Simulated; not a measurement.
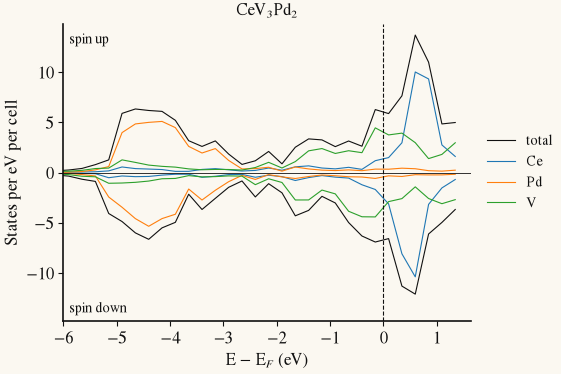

Density of states. Energies are counted from the Fermi level. The partial curves are projected on Löwdin-orthogonalised atomic shells. Spin-down states are drawn negative.

Calculation on CeV3Pd2, space group P6/mmm (No. 191), 6 atoms in the cell.

Method: DFT with PBE, PAW plane waves, spin-polarised, 5×5×6 k mesh, 420 eV cutoff.

Metal or insulator, and how many states lie at the Fermi level?

Answer. It is a metal. The density of states at the Fermi level is about 13 per eV and cell (mean within 0.25 eV), or 2.1 per atom.

Which states dominate at the Fermi level?

Answer. By projected weight, the states within 0.3 eV of the Fermi level are V (65 %) and Ce (30 %).

How spin-polarised are the states at the Fermi level?

Answer. At the Fermi level spin up gives about 6.1 and spin down about 6.7 states per eV, a polarisation (up − down)/(up + down) of about −0.1.

Is the cell magnetic? Give the net moment.

Answer. The two spin channels differ: the cell has a net moment of 2.6 μB, with spin down in the majority.

The run may have settled in a state above the lowest, so this need not be the ground state. The structure was built from a prototype or by substitution, so it need not be a known phase. Some starting moments didn't survive the run. The cell is at 13 GPa in this functional.

Run time: the run behind this (6 atoms in its input) took 88 s of wall time on one thread (processor not recorded). The program was a development build.
